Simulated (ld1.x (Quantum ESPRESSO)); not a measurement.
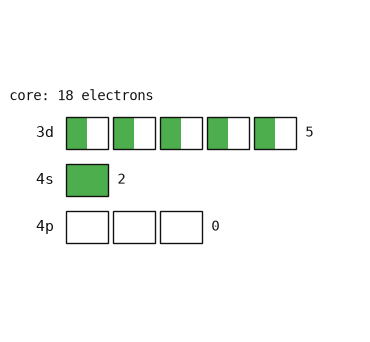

**Figure 1.** The valence shells of the reference configuration: a box for each of the 2l + 1 orbitals, shaded by the share of the shell that is filled, with the electron count at the right.

Mn: pseudopotential generation

- system: manganese (Mn, Z = 25), core [Ar], reference valence 3d5 4s2 4p0, valence charge 7.
- method: RRKJ potential, LDA (PZ), scalar-relativistic, made with ld1.x (Quantum ESPRESSO) 7.5

## The input
```
 &input
   title='Mn', zed=25., rel=1, dft='PZ', iswitch=3,
   config='[Ar] 3d5 4s2 4p0',
   nld=3, rlderiv=3.10, eminld=-3.0, emaxld=5.0, deld=0.02
 /
 &inputp
   pseudotype=2, tm=.false., rho0=0.001, lloc=-2, rcloc=0.75,
   nlcc=.true.,
   file_pseudopw='Mn.UPF', file_wfcaegen='ae.wfc', file_wfcncgen='nc.wfc', file_beta='beta', file_chi='chi'
 /
3
4S  1  0   2.00   0.00  0.85  0.85  0.0
4P  2  1   0.00   0.00  2.85  2.85  0.0
3D  3  2   5.00   0.00  1.30  1.30  0.0
 &test
   configts(1)='3d5 4s2 4p0'
 /
```

Hardware: 1 CPU thread, shared host.

Run as:
```bash
ld1.x < Mn.in > Mn.out
```

## The program's output
```
     Program LD1 v.7.5
     --------------------------- All-electron run ----------------------------

     Mn
     scalar relativistic calculation

     atomic number is 25.00
     dft =PZ   lsd =0 sic =0 latt =0  beta=0.20 tr2=1.0E-14
     Exchange-correlation= PZ
                           (   1   1   0   0   0   0   0)
     mesh =1187 r(mesh) = 100.09544 a.u. xmin = -7.00 dx = 0.01250
     1 Ry =  13.60569312 eV, c = 137.03599908

     n l     nl                  e(Ry)          e(Ha)          e(eV)
     1 0     1S 1( 2.00)      -471.4664      -235.7332     -6414.6273
     2 0     2S 1( 2.00)       -54.5516       -27.2758      -742.2125
     2 1     2P 1( 6.00)       -46.2877       -23.1439      -629.7768
     3 0     3S 1( 2.00)        -6.2771        -3.1385       -85.4037
     3 1     3P 1( 6.00)        -4.0047        -2.0023       -54.4860
     3 2     3D 1( 5.00)        -0.5150        -0.2575        -7.0071
     4 0     4S 1( 2.00)        -0.3888        -0.1944        -5.2896
     4 1     4P 1( 0.00)        -0.1084        -0.0542        -1.4746

     final scf error:  1.1E-15 reached in  31 iterations

     Etot =   -2312.275944 Ry,   -1156.137972 Ha,  -31460.116915 eV

     Ekin =    2336.663767 Ry,    1168.331883 Ha,   31791.930143 eV
     Encl =   -5524.260032 Ry,   -2762.130016 Ha,  -75161.386723 eV
     Eh   =     974.761691 Ry,     487.380845 Ha,   13262.308435 eV
     Exc  =     -99.441370 Ry,     -49.720685 Ha,   -1352.968769 eV

     normalization and overlap integrals

     s(1S/1S) =  1.000000  <r> =   0.0610  <r2> =    0.0050  r(max) =   0.0400
     s(2S/2S) =  1.000000  <r> =   0.2801  <r2> =    0.0927  r(max) =   0.2331
     s(2P/2P) =  1.000000  <r> =   0.2474  <r2> =    0.0753  r(max) =   0.1885
     s(3S/3S) =  1.000000  <r> =   0.8532  <r2> =    0.8413  r(max) =   0.7361
     s(3P/3P) =  1.000000  <r> =   0.9054  <r2> =    0.9685  r(max) =   0.7547
     s(3D/3D) =  1.000000  <r> =   1.2227  <r2> =    2.0248  r(max) =   0.7547
     s(4S/4S) =  1.000000  <r> =   3.0681  <r2> =   10.9382  r(max) =   2.4747
     s(4P/4P) =  1.000000  <r> =   4.4023  <r2> =   23.1554  r(max) =   3.3825

     ------------------------ End of All-electron run ------------------------

     --------------------- Generating NC pseudopotential ---------------------

      Generating local potential from pseudized AE potential:
      Matching radius rcloc =   0.7500
      Enforcing V''(0)=0 (lloc=-2)

      Local pseudo, rcloc= 0.745 Estimated cut-off energy=    54.81 Ry

      Computing core charge for nlcc:

       r > 1.08 : true rho core
       r < 1.08 : rho core = a sin(br)/r    a=  10.20  b=   2.33

      Integrated core pseudo-charge :   7.01

      Wfc   4S  rcut= 0.845  Estimated cut-off energy=       78.47 Ry
      Using 4 Bessel functions for this wfc, rho(0) = 0.001
     l=   0 Node at 0.12475845
      This function has    1 nodes for 0 < r <    0.845

 %%%%%%%%%%%%%%%%%%%%%%%%%%%%%%%%%%%%%%%%%%%%%%%%%%%%%%%%%%%%%%%%%%%%%%%%%%%%%%
     Error in routine compute_phi (1):
     phi has nodes before r_c
 %%%%%%%%%%%%%%%%%%%%%%%%%%%%%%%%%%%%%%%%%%%%%%%%%%%%%%%%%%%%%%%%%%%%%%%%%%%%%%

     stopping ...
```

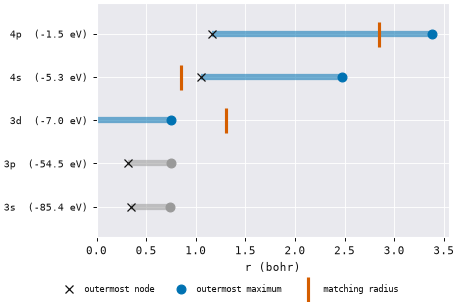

**Figure 2.** Outer shells of the all-electron reference atom: each bar runs from the outermost node (or the nucleus) to the outermost maximum of u(r); the tick is the radius chosen for the pseudo-wave. Shells without a tick have no pseudo-wave of their own. Levels, nodes and maxima are from ld1.x, scalar-relativistic.

- Radii against the shells: 3d: 1.30 bohr, outside the maximum; 4s: 0.85 bohr, inside the outermost node; 4p: 2.85 bohr, between node and maximum.

## What the run reported

- outcome: ended with an error

## Diagnosis

The generator stopped with the message “compute_phi: phi has nodes before r_c”. In words: the RRKJ expansion in Bessel functions gave a pseudo-wave with a node inside its radius. The 4s radius (0.850 bohr) lies inside the outermost all-electron node (1.055 bohr).

The run behind this lasted 0.1 s of wall time on one thread (processor not recorded).
